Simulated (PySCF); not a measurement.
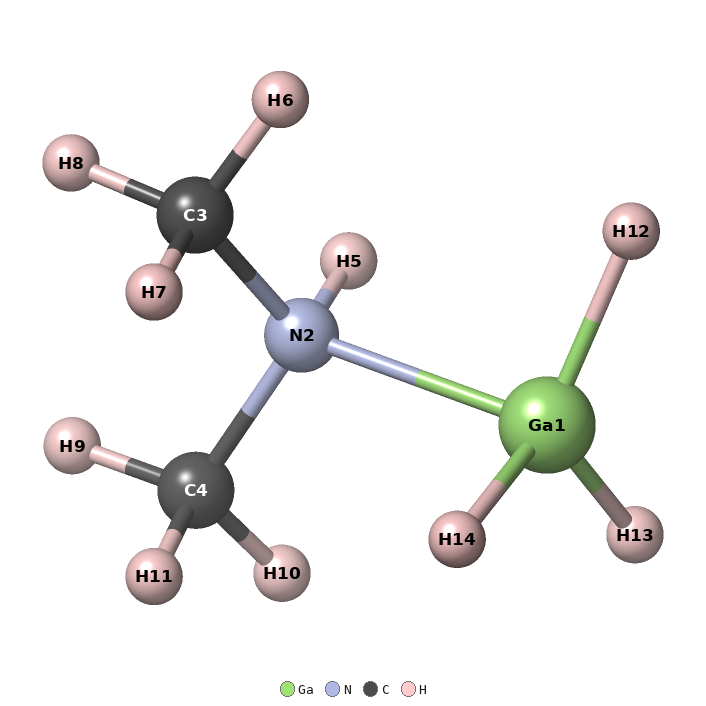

The computed structure is the end point of a PBE0-D3(BJ)/def2-SVP optimisation. No frequency run is at hand to confirm it as a minimum. Properties computed with PBE/pcJ-1 (pcSseg-1 on Ga) indirect spin-spin coupling, non-relativistic, gas phase (PySCF 2.14.0). Isotopes: 13C, 1H, 15N.

Give the spin–spin coupling constants of these pairs, with the number of bonds between them: N2/C4, N2/C3, N2/H5, N2/H6, N2/H12, N2/H11, N2/H14, N2/H10, N2/H9, N2/H7, N2/H13.

```
   pair  bonds apart  J (Hz)
 N2, C4            1    −2.9
 N2, C3            1    −2.9
 N2, H5            1   −65.8
 N2, H6            2    −1.7
N2, H12            2    −4.1
N2, H11            2    −1.1
N2, H14            2    −2.0
N2, H10            2    −1.7
 N2, H9            2     0.8
 N2, H7            2    −1.1
N2, H13            2    −4.2
```

Time and hardware: the PBE/pcJ-1 Ga:pcSseg-1 indirect spin-spin coupling run behind this (14 atoms in its input) took 81 s of wall time on one thread of Intel Xeon at 2.5 GHz, with a peak memory of 0.73 GiB. The host was shared, so the time is rough.
